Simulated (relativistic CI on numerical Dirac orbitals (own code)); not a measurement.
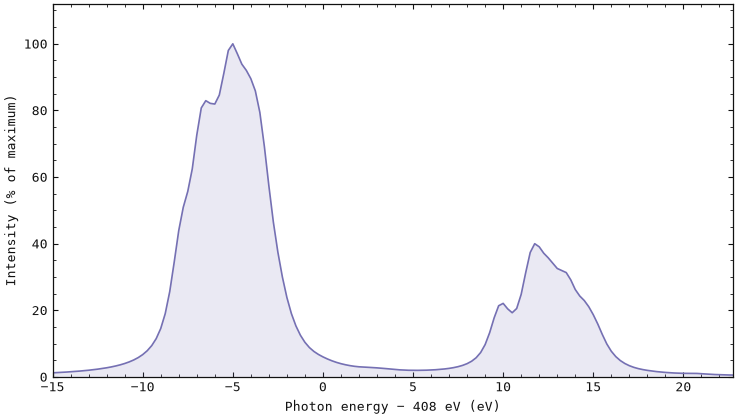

M₂,₃ X-ray absorption of Mo V (Mo⁴⁺), [Kr] 4d², in a field of D4h symmetry with 10Dq = 21,850, Ds = 1,070, Dt = −550 cm⁻¹. Multiplet model: relativistic Dirac–Coulomb–Breit theory, one configuration a step, Slater integrals scaled by 0.9, 300 K, Voigt broadening (Lorentzian 1.2 eV, Gaussian 0.4 eV full widths), computed with a radial Dirac CI code.

### What does the spectrum show?

The main maxima lie at 401.6 eV (83), 403.0 eV (100), 418.0 eV (22) and 419.8 eV (40), heights in % of the largest; the centroid is at 407.6 eV. The lower edge holds 0.72 of the intensity (branching ratio, edges parted at 413 eV, split at the minimum of the curve and uncertain by about 0.02), and the core spin-orbit splitting of the orbitals is 17.9 eV. The ground state has S = 1.00.

Known limits: free-ion energies, so absolute edge positions are off by a few eV from solids.
